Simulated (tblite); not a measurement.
Geometry relaxation of C$_{6}$H$_{11}$NOSi (part 1 of 3)

- system: C$_{6}$H$_{11}$NOSi
- method: GFN2-xTB geometry optimisation, gas phase (tblite 0.8.0)

It belongs to a series of runs on one base structure; here: H on C replaced by CN.

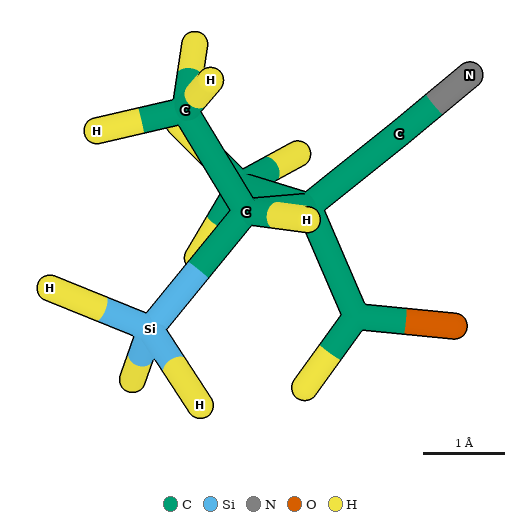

Figure 1. The structure as given in the input (stick view, seen at a tilt). Bond lengths as drawn: C–C 1.45 to 1.51 Å, C–H 1.09 to 1.12 Å, C–N 1.14 Å, C–O 1.22 Å, C–Si 1.88 Å and H–Si 1.46 to 1.47 Å.

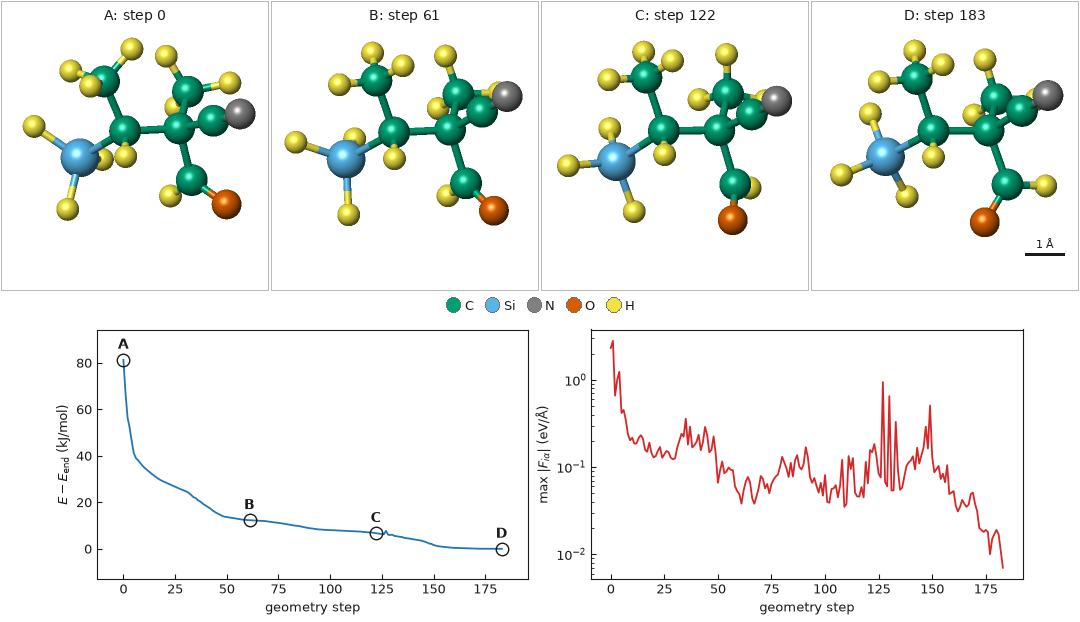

Figure 2. Frames of the relaxation (ball-and-stick view, seen at a tilt) above the curves, on which the letters mark them (steps are counted from 0).

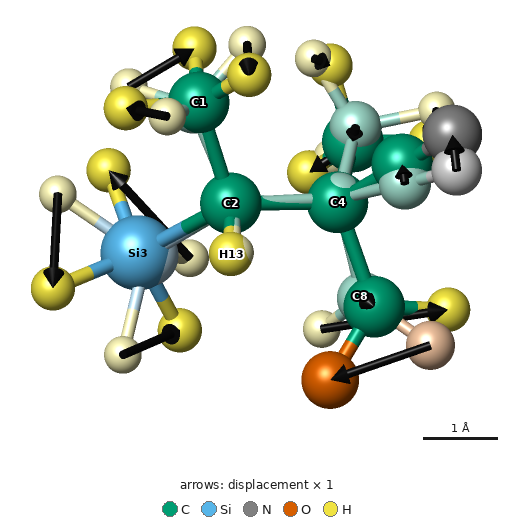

Figure 3. Start (faint) and end (solid) with the displacements as black arrows, at true length (ball-and-stick view, seen at a tilt). The two geometries are laid on each other by the best rigid fit. After 183 geometry steps the energy has fallen by 81.4 kJ/mol. The largest force component goes from 2.3 to 0.007 eV/Å. H20 moves most after the best rigid fit: 1.85 Å. By element the largest moves are H 1.85 Å, O 1.44 Å, N 0.52 Å, C 0.34 Å, Si 0.12 Å. Among the contacts that change: C2–C4 1.495 → 1.540 Å, C2–Si3 1.877 → 1.918 Å, C1–H10 1.123 → 1.090 Å, C8–O9 1.224 → 1.195 Å. Among the angles that change: C4–C8–H20 121.2° → 113.3°, C2–Si3–H15 105.5° → 112.3°, C4–C8–O9 119.0° → 125.0°. (Atoms are counted from 1 in the order of the input.)

The input and output of the run follow.

The input:
```
{"job": {"kind": "relax", "xc": "GFN2-xTB", "basis": "xTB"}, "charge": 0, "multiplicity": 1}
C      1.318200     1.393900     0.131300
C      0.603700     0.227400    -0.487600
Si     1.543300    -1.339500    -0.057700
C     -0.856500     0.164100    -0.172500
C     -1.172100     0.058400     1.305100
C     -1.575500     1.229200    -0.838500
N     -2.132700     2.083200    -1.351300
C     -1.366600    -1.115400    -0.775200
O     -2.249100    -1.063200    -1.621700
H      0.654400     2.060700     0.743500
H      1.802500     1.990300    -0.666100
H      2.111500     0.996500     0.810400
H      0.661500     0.394100    -1.582100
H      2.800800    -0.925700     0.558400
H      1.822800    -1.994300    -1.340500
H      0.768900    -2.232000     0.822200
H     -0.515300     0.734300     1.882300
H     -1.022400    -0.961200     1.697100
H     -2.239500     0.392500     1.412100
H     -0.963100    -2.082500    -0.472300
```

The first line tells a small driver script what to run in tblite; the rest is the geometry in Å.

Run as:
```bash
OMP_NUM_THREADS=1 python <driver script> task.json out
```

The program's output:
```
step      E/eV     max force
  0    -736.89646    3.227
  1    -737.04321    3.986
  2    -737.15351    0.933
  3    -737.19921    1.597
  4    -737.25866    1.602
  5    -737.31195    0.576
  6    -737.33411    0.490
  7    -737.34425    0.359
  8    -737.35535    0.322
  9    -737.36642    0.306
 10    -737.37637    0.289
 11    -737.38448    0.233
 12    -737.39193    0.229
 13    -737.39975    0.313
 14    -737.40762    0.322
 15    -737.41471    0.231
 16    -737.42129    0.168
 17    -737.42758    0.202
 18    -737.43317    0.222
 19    -737.43792    0.158
 20    -737.44210    0.135
 21    -737.44622    0.163
 22    -737.45053    0.193
 23    -737.45494    0.182
 24    -737.45923    0.141
 25    -737.46322    0.150
 26    -737.46699    0.226
 27    -737.47093    0.232
 28    -737.47491    0.152
 29    -737.47857    0.173
 30    -737.48207    0.166
 31    -737.48646    0.264
 32    -737.49299    0.290
 33    -737.50167    0.304
 34    -737.51016    0.271
 35    -737.51324    0.444
 36    -737.52258    0.258
 37    -737.52817    0.365
 38    -737.53546    0.210
 39    -737.54224    0.217
 40    -737.54754    0.222
 41    -737.55403    0.256
 42    -737.55935    0.169
 43    -737.56797    0.213
 44    -737.57365    0.305
 45    -737.57963    0.240
 46    -737.58401    0.161
 47    -737.58891    0.228
 48    -737.59353    0.283
 49    -737.59653    0.171
 50    -737.59811    0.079
 51    -737.59949    0.106
 52    -737.60072    0.140
 53    -737.60229    0.114
 54    -737.60391    0.106
 55    -737.60564    0.104
 56    -737.60727    0.119
 57    -737.60885    0.107
 58    -737.61002    0.070
 59    -737.61083    0.062
 60    -737.61139    0.064
 61    -737.61189    0.051
 62    -737.61241    0.057
 63    -737.61300    0.077
 64    -737.61366    0.095
 65    -737.61431    0.083
 66    -737.61482    0.046
 67    -737.61523    0.044
 68    -737.61569    0.062
 69    -737.61646    0.079
 70    -737.61773    0.083
 71    -737.61937    0.095
 72    -737.62081    0.079
 73    -737.62186    0.077
 74    -737.62268    0.070
 75    -737.62379    0.068
 76    -737.62530    0.074
 77    -737.62695    0.085
 78    -737.62812    0.100
 79    -737.62941    0.105
 80    -737.63088    0.155
 81    -737.63311    0.128
 82    -737.63499    0.106
 83    -737.63618    0.079
 84    -737.63691    0.122
 85    -737.63815    0.091
 86    -737.64030    0.139
 87    -737.64256    0.160
 88    -737.64439    0.108
 89    -737.64596    0.095
 90    -737.64751    0.124
 91    -737.64859    0.175
 92    -737.65002    0.153
 93    -737.65137    0.089
 94    -737.65264    0.073
 95    -737.65347    0.085
 96    -737.65459    0.069
 97    -737.65515    0.063
 98    -737.65549    0.083
 99    -737.65578    0.064
100    -737.65613    0.086
101    -737.65651    0.048
102    -737.65691    0.051
103    -737.65737    0.067
104    -737.65796    0.078
105    -737.65878    0.065
106    -737.65944    0.048
107    -737.65977    0.062
108    -737.65985    0.122
109    -737.66016    0.039
110    -737.66049    0.040
111    -737.66113    0.134
112    -737.66175    0.095
113    -737.66211    0.127
114    -737.66256    0.060
115    -737.66296    0.053
116    -737.66451    0.056
117    -737.66512    0.071
118    -737.66582    0.053
119    -737.66629    0.119
120    -737.66705    0.075
121    -737.66809    0.161
122    -737.66972    0.153
123    -737.67117    0.187
124    -737.67250    0.138
125    -737.67360    0.097
126    -737.67474    0.084
127    -737.65941    0.975
128    -737.67681    0.098
129    -737.67800    0.081
130    -737.67654    0.686
131    -737.68208    0.057
132    -737.68339    0.062
133    -737.68464    0.352
134    -737.68647    0.106
135    -737.68768    0.068
136    -737.69120    0.071
137    -737.69225    0.093
138    -737.69363    0.108
139    -737.69500    0.115
140    -737.69669    0.120
141    -737.69818    0.134
142    -737.69978    0.124
143    -737.70126    0.176
144    -737.70291    0.116
145    -737.70565    0.139
146    -737.70853    0.169
147    -737.71253    0.297
148    -737.71636    0.173
149    -737.71794    0.568
150    -737.72258    0.151
151    -737.72496    0.102
152    -737.72783    0.119
153    -737.72892    0.143
154    -737.72991    0.083
155    -737.73113    0.089
156    -737.73172    0.069
157    -737.73309    0.118
158    -737.73403    0.071
159    -737.73482    0.053
160    -737.73541    0.062
161    -737.73574    0.043
162    -737.73609    0.038
163    -737.73642    0.036
164    -737.73671    0.045
165    -737.73703    0.044
166    -737.73736    0.041
167    -737.73772    0.050
168    -737.73809    0.055
169    -737.73851    0.068
170    -737.73882    0.049
171    -737.73901    0.031
172    -737.73912    0.024
173    -737.73920    0.025
174    -737.73928    0.026
175    -737.73933    0.022
176    -737.73938    0.019
177    -737.73943    0.013
178    -737.73948    0.016
179    -737.73954    0.023
180    -737.73959    0.021
181    -737.73964    0.017
182    -737.73968    0.012
183    -737.73971    0.010
```

Trajectory as extended XYZ (Å, eV, eV/Å), 24 of the 184 frames kept, from step=0 to step=183:
```
20
Properties=species:S:1:pos:R:3:forces:R:3 step=0 energy=-736.89646
C     1.3182    1.3939    0.1313    0.7440   1.2360   1.0280
C     0.6037    0.2274   -0.4876    0.5840   0.3060  -1.1590
Si    1.5433   -1.3395   -0.0577    0.3890  -1.0610  -0.2450
C    -0.8565    0.1641   -0.1725   -0.3520  -1.0190   0.1800
C    -1.1721    0.0584    1.3051   -0.6580   0.7720   0.8730
C    -1.5755    1.2292   -0.8385   -0.0110   0.4210   0.3090
N    -2.1327    2.0832   -1.3513    0.0420   0.0440  -0.0300
C    -1.3666   -1.1154   -0.7752   -2.3250   0.5390  -2.1720
O    -2.2491   -1.0632   -1.6217    1.0450  -0.7510   0.9400
H     0.6544    2.0607    0.7435    0.5990  -0.4510  -0.7130
H     1.8025    1.9903   -0.6661   -0.2350  -0.1140   0.7120
H     2.1115    0.9965    0.8104   -0.5230   0.9070  -0.3690
H     0.6615    0.3941   -1.5821   -0.0400  -0.3090   0.2190
H     2.8008   -0.9257    0.5584    0.0350  -0.2100   0.0810
H     1.8228   -1.9943   -1.3405   -0.0080  -0.1450   0.1370
H     0.7689   -2.2320    0.8222    0.3370   0.0850   0.0250
H    -0.5153    0.7343    1.8823   -0.4690  -0.2620  -0.1530
H    -1.0224   -0.9612    1.6971   -0.2630   0.4920  -0.2570
H    -2.2395    0.3925    1.4121    0.9330  -0.4920   0.3710
H    -0.9631   -2.0825   -0.4723    0.1750   0.0130   0.2230
20
Properties=species:S:1:pos:R:3:forces:R:3 step=8 energy=-737.35535
C     1.3347    1.4297    0.1422   -0.0550   0.0480  -0.0480
C     0.6309    0.2146   -0.5143    0.1270   0.1760   0.2380
Si    1.5840   -1.3967   -0.0943    0.0520  -0.0740  -0.0260
C    -0.8834    0.1362   -0.1888   -0.0080   0.0850   0.1500
C    -1.1917    0.0780    1.3182   -0.0200  -0.1230   0.0340
C    -1.5530    1.2710   -0.7845   -0.0530   0.0820  -0.1350
N    -2.1111    2.1028   -1.3336    0.0540   0.1670   0.0920
C    -1.4583   -1.1097   -0.8528    0.0770  -0.1000   0.0830
O    -2.3060   -1.1705   -1.6897   -0.0180   0.1340  -0.0130
H     0.6530    2.0766    0.6914   -0.1080  -0.0260  -0.1220
H     1.8185    2.0491   -0.6136   -0.0870  -0.0890   0.0110
H     2.1136    1.1203    0.8412   -0.1550   0.0440  -0.0330
H     0.6770    0.3615   -1.5963    0.0400  -0.0220  -0.0720
H     2.8212   -0.9862    0.5731    0.0260  -0.1220  -0.0720
H     1.8384   -2.0754   -1.3651    0.0020  -0.0940   0.1060
H     0.8348   -2.2401    0.8450    0.1360  -0.0170  -0.0230
H    -0.5491    0.7490    1.8884   -0.0350  -0.0690  -0.1410
H    -1.0547   -0.9351    1.6955    0.0490   0.0510  -0.0250
H    -2.2261    0.3650    1.5016   -0.0160  -0.0040  -0.0340
H    -0.9776   -2.0294   -0.4667   -0.0070  -0.0470   0.0300
20
Properties=species:S:1:pos:R:3:forces:R:3 step=16 energy=-737.42129
C     1.2844    1.4578    0.1342   -0.0030  -0.0190  -0.0370
C     0.6386    0.2032   -0.4979    0.0190   0.0940   0.0450
Si    1.6126   -1.4153   -0.0967    0.0040  -0.0210   0.0410
C    -0.8850    0.1368   -0.1997   -0.0110   0.0570   0.1580
C    -1.2026    0.0717    1.3014    0.0240  -0.1050   0.1280
C    -1.5374    1.3027   -0.7717    0.1350   0.0390  -0.0750
N    -2.0370    2.2118   -1.2514    0.0460  -0.0240   0.0960
C    -1.4603   -1.1057   -0.8514    0.0060   0.0280  -0.0020
O    -2.3044   -1.1318   -1.6944   -0.0060  -0.1380  -0.0340
H     0.5493    2.1133    0.6014    0.0030  -0.0580  -0.0780
H     1.7848    2.0478   -0.6322    0.0070  -0.0570   0.0310
H     2.0301    1.1998    0.8851   -0.0940   0.0150   0.0180
H     0.7018    0.3353   -1.5817    0.0080  -0.0410  -0.1080
H     2.8906   -1.0719    0.5213    0.0340   0.1060  -0.0520
H     1.8383   -2.1754   -1.3258   -0.0570   0.0520  -0.0100
H     0.9279   -2.2801    0.8650   -0.0540   0.0180   0.0660
H    -0.5595    0.7480    1.8579   -0.0530   0.0370   0.0040
H    -1.0392   -0.9343    1.6760    0.0790  -0.1020   0.0180
H    -2.2423    0.3285    1.5023    0.0280   0.0620  -0.1050
H    -0.9957   -2.0316   -0.4448   -0.1160   0.0570  -0.1060
20
Properties=species:S:1:pos:R:3:forces:R:3 step=24 energy=-737.45923
C     1.2501    1.4606    0.1141    0.0090  -0.0360  -0.0050
C     0.6503    0.1792   -0.5000   -0.0890   0.0940   0.0040
Si    1.6274   -1.4221   -0.0694   -0.0210   0.0280  -0.0410
C    -0.8699    0.1228   -0.1997   -0.0780   0.0170   0.1010
C    -1.1901    0.0426    1.3015   -0.0170   0.0090   0.0640
C    -1.4724    1.3332   -0.7368   -0.0510  -0.1080  -0.0200
N    -1.9444    2.2853   -1.1571    0.0490  -0.0240   0.0300
C    -1.4755   -1.1016   -0.8649    0.0980   0.0270  -0.0180
O    -2.3050   -1.1222   -1.7229    0.0150   0.0110   0.0200
H     0.4683    2.1210    0.4890    0.0660   0.0300  -0.0680
H     1.8039    2.0183   -0.6390    0.0390  -0.0640   0.0620
H     1.9242    1.2442    0.9396    0.0010  -0.0080   0.0160
H     0.7093    0.2852   -1.5875    0.0500   0.0060  -0.0880
H     2.9370   -1.0358    0.4429    0.0320   0.0510   0.0330
H     1.7840   -2.1889   -1.3011   -0.0200  -0.0530  -0.0510
H     0.9550   -2.2630    0.9225    0.0160   0.0540   0.0720
H    -0.5927    0.7484    1.8726    0.0650   0.0160  -0.0570
H    -0.9942   -0.9573    1.6861   -0.0570   0.0430  -0.0490
H    -2.2362    0.2974    1.4629   -0.0450  -0.1280   0.0380
H    -1.0343   -2.0368   -0.4558   -0.0630   0.0350  -0.0440
```

Time and hardware: the GFN2-xTB geometry optimisation behind this (20 atoms in its input) needed 2.6 s on one thread of Arm Neoverse N1, with a peak memory of 0.18 GiB. The host was shared with other jobs, which can slow a run.
